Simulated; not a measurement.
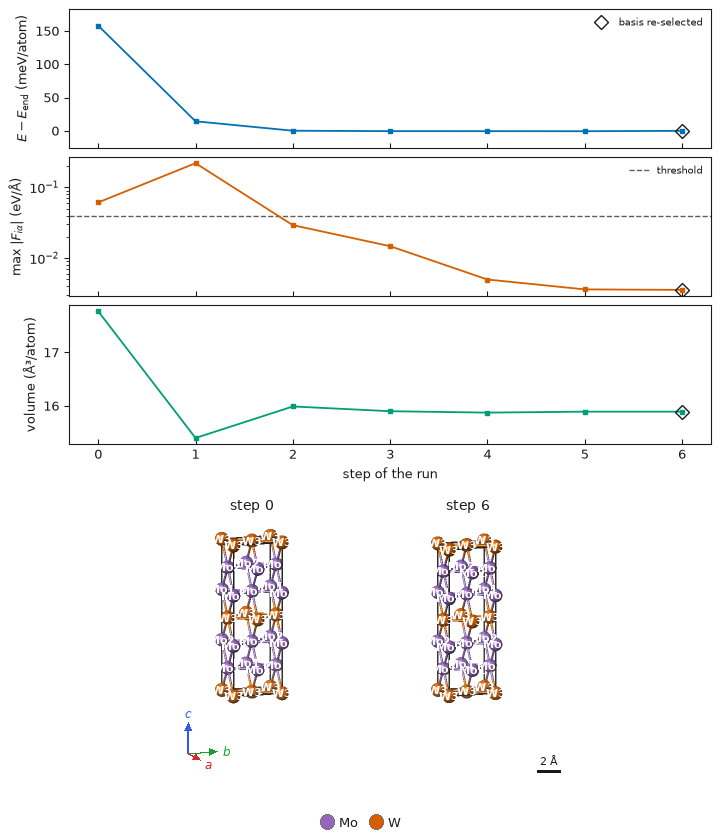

First and last geometry of a relaxation of a crystal of Mo$_{2}$W (a generated structure, set up in Fmmm) (coarse preliminary run), with the history of the run. The picture is a ball-and-stick view of the conventional cell (4 times the calculation's cell), seen slightly off an axis. Lengths and directions refer to the drawn axes.

The calculation used DFT PBE, scalar-relativistic, plane waves, PAW. Settings: plane-wave cutoff 420 eV; k-point mesh 6 × 6 × 6; occupations gaussian; smearing width 0.1 eV; no spin polarisation; cell and atoms relaxed; force threshold 0.04 eV/Å; at most 70 steps.

**What do the curves and the structures tell?**

It converged. The atoms keep their places relative to the cell (all moves are under 0.005 Å). The drawn cell changes as follows: a 3.288 → 3.165 Å (−3.7 %), b 4.650 → 4.453 Å (−4.2 %), c 13.949 → 13.534 Å (−3.0 %); the volume changes by −10.6 %. Some distances before and after: W3–W3 3.288 → 3.165 Å, Mo1–Mo1 2.847 → 2.731 Å, W3–W3 (another image) 2.847 → 2.731 Å, Mo1–Mo2 2.847 → 2.749 Å. The space group stays Fmmm (No. 69). After 5 accepted moves (6 points after the start) the energy has fallen by 158 meV per atom. Largest force component: 0.061 eV/Å at the start, 0.0036 eV/Å at the end. The pressure goes from −24.29 to 0.00 GPa. The SCF was repeated once at an unchanged geometry on a basis and grid sized afresh for the cell, which shifted the energy by 0.6 meV per atom at most. Cost: 16 s on 1 thread of Intel(R) Xeon(R) Platinum 8488C (Sapphire Rapids) (shared host), peak memory 0.43 GiB.
